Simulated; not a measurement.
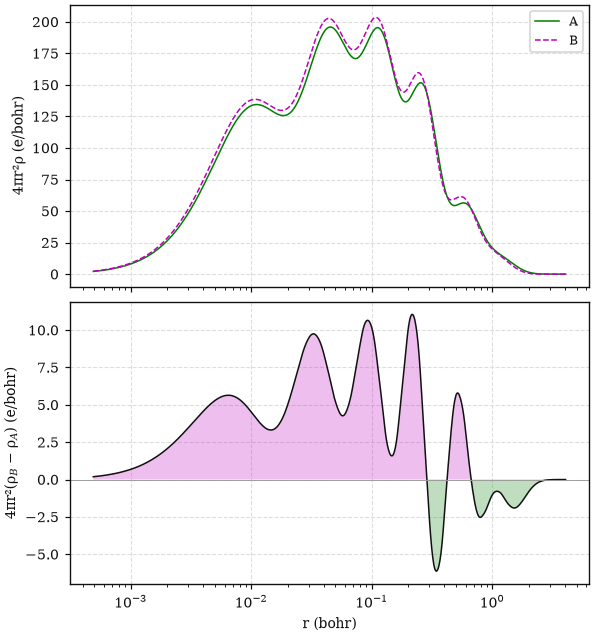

Two nuclei with the same 93 electrons, [Rn] 5f7 (high spin), were computed: Lr¹⁰⁺; Sg¹³⁺. Level of theory: non-relativistic Kohn-Sham, LDA (Slater exchange, Perdew-Wang correlation), spin-polarised, spherical densities, point nucleus. Computed with the in-house radial solver.

The plot shows both radial densities and the radial density of run B less that of run A; on the logarithmic r axis, areas aren't charges.

Q: Which run is A and which is B? Where does the charge move?

Answer: A is Lr¹⁰⁺; B is Sg¹³⁺. B holds 2.7 electrons more than A where the difference is positive (most at r = 0.22 bohr) and 2.7 electrons fewer where it is negative (most at r = 0.34 bohr), with no net change. The larger nuclear charge draws every shell in.

Cost: of two timed runs behind this, the shorter took 0.33 s of wall time and the longer 0.34 s, on one thread (processor not recorded).
